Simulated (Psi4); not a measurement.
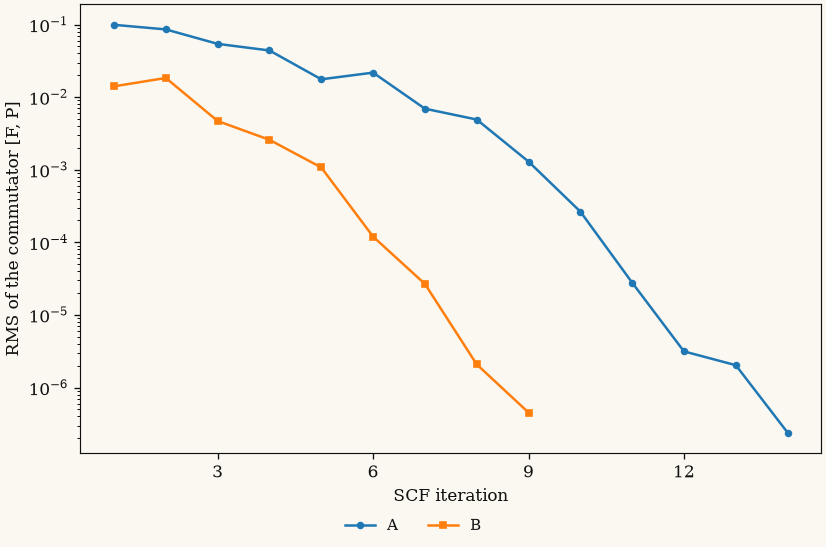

Two SCF runs that differ in one setting.
The run: C₂H₂BF (SMILES C#CBF), by UKS GAM, 6-31G in Psi4.

A: guess set to core
B: usual settings

Question: Which runs converged, and in how many iterations?

Answer: Run B converged in 9 iterations. Run A converged in 14 iterations. A core-Hamiltonian guess ignores the electrons' repulsion and starts much further from the solution. Both end at the same energy within 1 meV.
